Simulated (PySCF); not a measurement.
**Run report: GaNH$_{6}$O, NMR shielding calculation**

- system: GaNH$_{6}$O
- method: GIAO PBE0/pcSseg-1 NMR shielding, non-relativistic, gas phase (PySCF 2.14.0)

The geometry comes from this level: PBE0-D3(BJ)/def2-SVP. Figures and captions count atoms from 1; the log counts them from 0 in places.

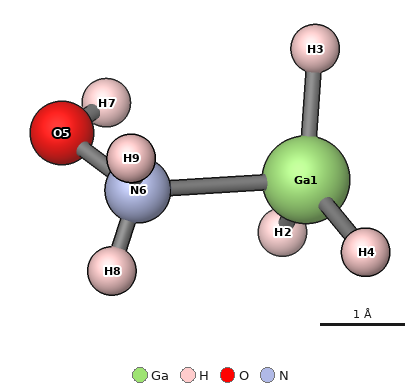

Fig. 1: The structure as given in the input (ball-and-stick view, seen at a tilt; atoms are numbered from 1 in the order of the input). Sticks mark near contacts.

Input
```
{"job": {"kind": "nmr", "xc": "PBE0", "basis": "pcSseg-1"}, "charge": 0, "multiplicity": 1, "parts": [{"atoms": "0-3", "charge": 0, "multiplicity": 1}, {"atoms": "4-8", "charge": 0, "multiplicity": 1}]}
Ga     0.217973     0.348878     0.007772
H     -0.426483     0.775704    -1.374846
H      1.655039    -0.312607    -0.055904
H     -0.723529     0.036403     1.234641
O      1.757692     2.886590    -0.367452
N      0.886665     2.312806     0.556454
H      1.831123     2.227260    -1.073236
H      0.094692     2.952362     0.661324
H      1.374229     2.293138     1.455807
```

The first line tells a small driver script what to run in PySCF; the rest is the geometry in Å.

Run on 1 CPU thread, shared host.

Launched with:
```bash
OMP_NUM_THREADS=1 python <driver script> task.json out
```

Output
```
coarse grid: 32552 points
cycle   1  E = -2057.6542033458  dE = -4.540e-01  |g| = 1.022e+00  |ddm| = 2.561e+00
cycle   2  E = -2057.5869445255  dE =  6.726e-02  |g| = 1.214e+00  |ddm| = 9.575e-01
cycle   3  E = -2057.7483580373  dE = -1.614e-01  |g| = 1.352e-01  |ddm| = 6.227e-01
cycle   4  E = -2057.7510877655  dE = -2.730e-03  |g| = 5.982e-02  |ddm| = 9.235e-02
cycle   5  E = -2057.7515880747  dE = -5.003e-04  |g| = 6.515e-03  |ddm| = 3.109e-02
cycle   6  E = -2057.7515950669  dE = -6.992e-06  |g| = 6.046e-04  |ddm| = 5.659e-03
final grid: 67728 points
cycle   7  E = -2057.7516392308  dE = -1.081e-07  |g| = 5.678e-04  |ddm| = 2.182e-03
cycle   8  E = -2057.7516391997  dE =  3.105e-08  |g| = 7.472e-04  |ddm| = 8.291e-04
cycle   9  E = -2057.7516392922  dE = -9.249e-08  |g| = 6.042e-05  |ddm| = 4.340e-04
cycle  10  E = -2057.7516392927  dE = -5.057e-10  |g| = 2.183e-05  |ddm| = 4.604e-05
converged SCF energy = -2057.7516392927

GIAO shielding tensors (ppm)
atom      isotropic    diamagn.    paramagn.     s11        s22        s33       span
  0 Ga    1504.898    2639.906   -1135.008   1454.790   1483.240   1576.665    121.875
  1 H       27.024      29.384      -2.360     20.941     23.815     36.316     15.374
  2 H       27.016      29.356      -2.340     20.935     23.771     36.343     15.408
  3 H       26.958      29.448      -2.491     20.861     23.201     36.812     15.951
  4 O      236.106     381.403    -145.297    172.020    204.048    332.250    160.230
  5 N      152.881     319.253    -166.372    103.396    115.901    239.347    135.951
  6 H       27.996      28.852      -0.856     19.589     28.285     36.115     16.526
  7 H       26.535      30.051      -3.516     20.962     24.978     33.664     12.702
  8 H       26.540      30.019      -3.479     21.016     24.973     33.631     12.615

== part 1 alone, relaxed ==
coarse grid: 14832 points
cycle   1  E = -1926.0980918906  dE = -7.118e-01  |g| = 9.225e-01  |ddm| = 1.758e+00
cycle   2  E = -1926.0685471648  dE =  2.954e-02  |g| = 1.040e+00  |ddm| = 7.918e-01
cycle   3  E = -1926.1557617219  dE = -8.721e-02  |g| = 5.748e-02  |ddm| = 4.742e-01
cycle   4  E = -1926.1560304824  dE = -2.688e-04  |g| = 2.095e-03  |ddm| = 2.237e-02
cycle   5  E = -1926.1560316086  dE = -1.126e-06  |g| = 7.858e-04  |ddm| = 3.591e-03
final grid: 29408 points
cycle   6  E = -1926.1560126362  dE =  2.208e-08  |g| = 1.185e-03  |ddm| = 1.474e-03
cycle   7  E = -1926.1560125345  dE =  1.017e-07  |g| = 1.689e-03  |ddm| = 1.343e-03
cycle   8  E = -1926.1560127689  dE = -2.345e-07  |g| = 4.210e-05  |ddm| = 6.819e-04
cycle   9  E = -1926.1560127693  dE = -3.538e-10  |g| = 2.789e-07  |ddm| = 4.851e-05
converged SCF energy = -1926.1560127693

GIAO shielding tensors (ppm)
atom      isotropic    diamagn.    paramagn.     s11        s22        s33       span
  0 Ga    1130.432    2637.537   -1507.104    937.069    937.091   1517.137    580.068
  1 H       25.007      27.555      -2.548     19.939     22.225     32.858     12.920
  2 H       25.007      27.554      -2.547     19.939     22.225     32.858     12.919
  3 H       25.007      27.555      -2.548     19.939     22.225     32.858     12.919

== part 2 alone, relaxed ==
coarse grid: 4008 points
cycle   1  E = -131.4918894549  dE =  1.125e-01  |g| = 5.111e-01  |ddm| = 1.769e+00
cycle   2  E = -131.4627790847  dE =  2.911e-02  |g| = 6.659e-01  |ddm| = 6.311e-01
cycle   3  E = -131.5382368975  dE = -7.546e-02  |g| = 7.341e-02  |ddm| = 3.614e-01
cycle   4  E = -131.5390585858  dE = -8.217e-04  |g| = 2.810e-02  |ddm| = 4.815e-02
cycle   5  E = -131.5392096241  dE = -1.510e-04  |g| = 4.143e-03  |ddm| = 1.747e-02
cycle   6  E = -131.5392129222  dE = -3.298e-06  |g| = 3.602e-04  |ddm| = 2.652e-03
final grid: 38320 points
cycle   7  E = -131.5574145782  dE = -7.165e-06  |g| = 7.135e-03  |ddm| = 9.417e-03
cycle   8  E = -131.5574022937  dE =  1.228e-05  |g| = 1.096e-02  |ddm| = 8.720e-03
cycle   9  E = -131.5574238176  dE = -2.152e-05  |g| = 4.862e-04  |ddm| = 5.249e-03
cycle  10  E = -131.5574238586  dE = -4.096e-08  |g| = 1.184e-04  |ddm| = 3.408e-04
cycle  11  E = -131.5574238612  dE = -2.621e-09  |g| = 1.174e-05  |ddm| = 7.360e-05
cycle  12  E = -131.5574238613  dE = -3.433e-11  |g| = 2.271e-06  |ddm| = 1.285e-05
converged SCF energy = -131.5574238613

GIAO shielding tensors (ppm)
atom      isotropic    diamagn.    paramagn.     s11        s22        s33       span
  0 O      261.640     385.120    -123.480    216.207    226.410    342.304    126.098
  1 N      139.313     307.957    -168.644     58.446     98.131    261.361    202.916
  2 H       28.975      30.687      -1.712     20.851     26.511     39.563     18.712
  3 H       27.052      29.284      -2.232     22.050     25.204     33.902     11.852
  4 H       27.049      29.284      -2.235     22.040     25.204     33.904     11.864
```

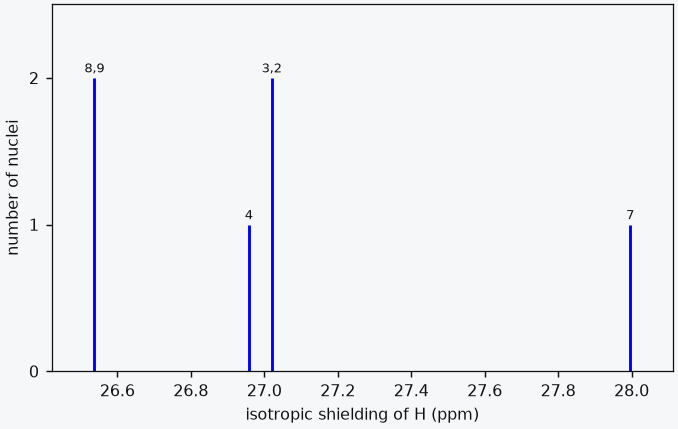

Fig. 2: Isotropic shieldings of the hydrogen nuclei in this fixed geometry, labelled by atom number; shielding grows to the right, so chemical shift grows to the left. The least shielded is H8 (26.5 ppm), the most shielded H7 (28.0 ppm).

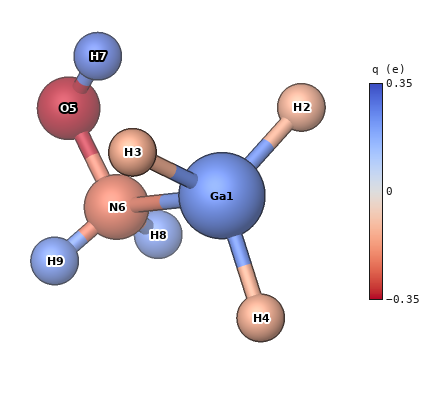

Fig. 3: Mulliken charges, as the colour of each atom (ball-and-stick view, seen at a tilt; atoms are numbered from 1 in the order of the input). By element: Ga +0.23, H −0.14 to +0.27, O −0.34 and N −0.23 e.

Key numbers

| quantity | value |
| --- | --- |
| outcome | converged |
| total energy | −2057.751639 hartree |
| HOMO | −7.90 eV |
| LUMO | −0.01 eV |
| dipole moment | 2.98 D |
| isotropic shielding, Ga | 1504.9 ppm |
| isotropic shielding, H | 26.5 to 28.0 ppm |
| isotropic shielding, O | 236.1 ppm |
| isotropic shielding, N | 152.9 ppm |
| wall time | 9.9 s |
| peak memory | 0.49 GiB |

Spin–orbit coupling is left out, which matters for the heavy atoms.

Hardware used: one thread of Arm Neoverse V2. The machine was shared with other jobs.
